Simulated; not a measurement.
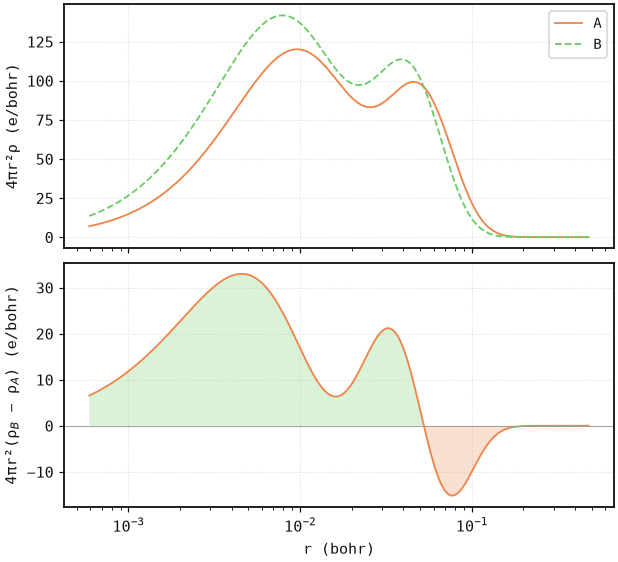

Two nuclei with the same 8 electrons, [He] 2s2 2p4 (2p1/2: 2, 2p3/2: 2), were computed: Am⁸⁷⁺; At⁷⁷⁺. Theory: Dirac Kohn-Sham, LDA (Slater exchange, Perdew-Wang correlation), spin-unpolarised, spherical densities, point nucleus (computed with the in-house radial solver).

The plot shows both radial densities and the radial density of run B less that of run A; on the logarithmic r axis, areas aren't charges.

Question: Which run is A and which is B? Where does the charge move?

Answer: A is At⁷⁷⁺; B is Am⁸⁷⁺. B holds 0.79 electrons more than A where the difference is positive (most at r = 0.0046 bohr) and 0.79 electrons fewer where it is negative (most at r = 0.077 bohr), with no net change. The larger nuclear charge draws every shell in.

Run times: two timed runs behind this needed 0.04 s of wall time each, on one thread (processor not recorded).
